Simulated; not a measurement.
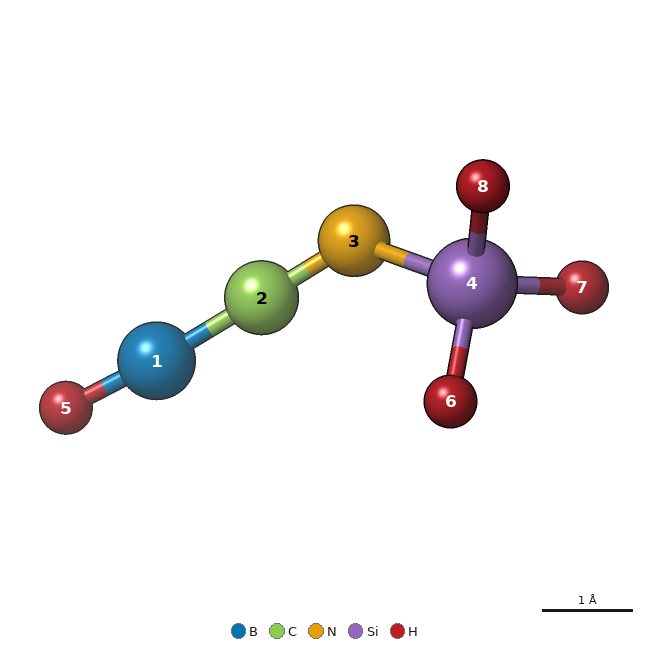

Orthographic view with a scale bar. The geometry was computed by an optimisation with PBE0-D4/def2-TZVP. No frequency run is at hand to confirm it as a minimum.

Reconstruct the coordinates (Å) as seen: x to the right, y up, z towards the viewer, origin at the mean of the atomic positions.

```xyz
8
CH4BNSi
B   -2.19  -0.58  -0.95
C   -1.02   0.12  -0.68
N    0.01   0.75  -0.45
Si   1.32   0.28   0.62
H   -3.19  -1.11  -1.23
H    1.08  -1.04   1.27
H    2.54   0.23  -0.22
H    1.44   1.36   1.63
```

Run time: the PBE-D4/def2-TZVPP run behind this (8 atoms in its input) took 3.4 s of wall time on 2 threads of Arm Neoverse V1. The host was shared, so the time is rough. The program was a development build.
